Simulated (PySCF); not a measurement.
# C3H7FO3Si: what the fields show

```xyz
15

C     2.2140    0.0027    1.0103
O     0.8206   -0.1104    0.8126
Si   -0.0554    0.0528   -0.5243
F     0.4058   -1.1090   -1.5574
C     0.1499    1.7273   -1.4219
O     1.1996    2.3205   -1.4449
O    -1.6199   -0.0567   -0.2180
C    -2.3735   -1.0769    0.3954
H     2.7430   -0.7581    0.4353
H     2.4018   -0.1398    2.0739
H     2.5606    0.9888    0.7009
H    -0.7280    2.1662   -1.9359
H    -2.0296   -1.2400    1.4166
H    -2.2795   -2.0061   -0.1672
H    -3.4136   -0.7534    0.4026
```

Geometry: GFN2-xTB.

These are results of PySCF 2.14.0, CAM-B3LYP/def2-SVPD, SCF density, gas phase, not measurements.

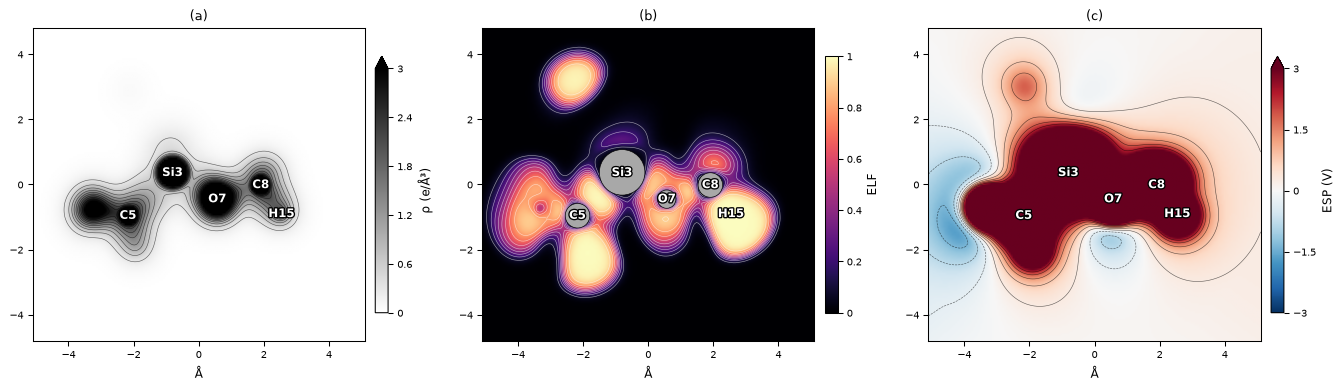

Figure 1. (a) total electron density; (b) electron localisation function; (c) electrostatic potential on the plane of atoms C5, Si3 and O7. Grey discs cover the atomic cores in the ELF map.

Q: Interpret the plot.

A: The section cuts through Si, C, O and H sites.
Si–O (1.60 Å): ρ is about 1.2 e/Å³ halfway; the ELF peaks at about 0.90 between the atoms, as expected for a short, strongly polar bond.
C–Si (1.91 Å): ρ is about 1 e/Å³ halfway; the ELF peaks at about 1 between the atoms, as expected for a covalent bond.
C–H (1.09 Å): ρ is about 2 e/Å³ halfway; the ELF climbs to about 1 towards the hydrogen, as it does in any bond to H: a covalent bond by its length.
The ELF also peaks beside O6 and O7, away from the bonds: lone-pair regions.
In this plane, outside the dense part of the molecule, the potential is most negative (−1.6 V) near O6, which lies off the plane.

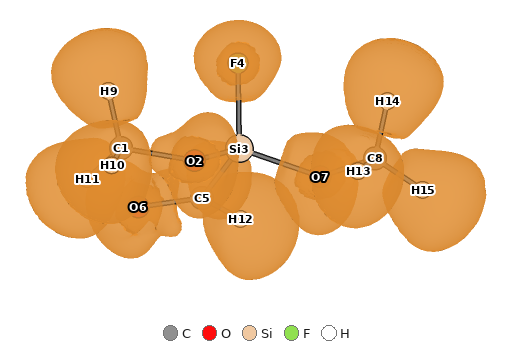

Figure 2. Isosurface of the electron localisation function at 0.75 (orange), seen from one side. Only the valence region is drawn (cores and ρ < 0.01 e/Å³ removed).

Q: Describe the localisation domains.

A: At this value the surface marks out one region between bonded C–Si atoms (shared pairs), seven regions around hydrogen nuclei, three regions on O in which the atom's valence shell and bonds are merged and one region wrapped around F (its lone pairs, merged into a ring or cap). Along the contacts the grid gives the following. C–O (1.21 Å): the ELF peaks at about 0.90 between the atoms: a multiple bond.

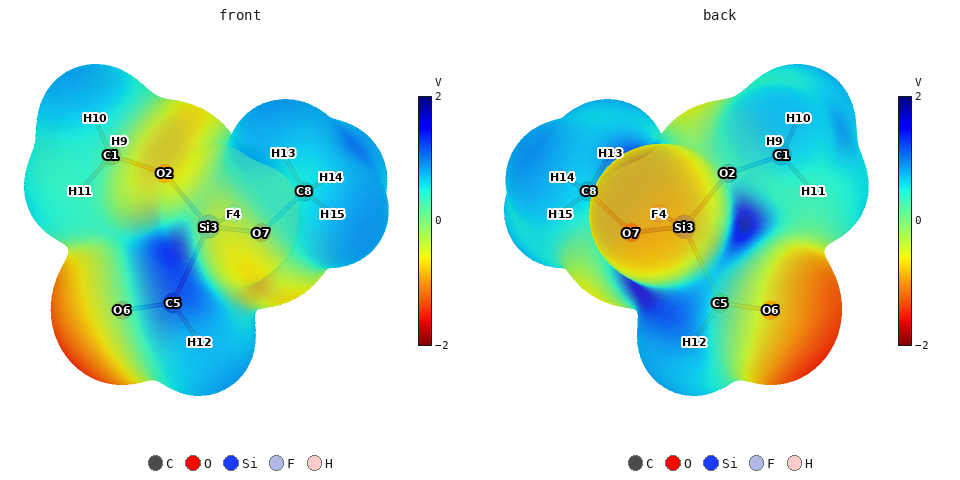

Figure 3. The molecular electrostatic potential painted on the density surface at 0.002 e/bohr³, seen from the front and from behind; red is negative and blue positive.

Q: Where is the surface potential most negative and most positive?

A: The most negative region (about −1.5 V) lies over O6, the most positive (about +1.6 V) over Si3. O6 is a likely acceptor of a hydrogen bond.

Cost: the TDDFT CAM-B3LYP/def2-SVPD run behind this (15 atoms in its input) took 2 min of wall time on one thread of Arm Neoverse N1, with a peak memory of 1 GiB. The host was shared with other jobs.
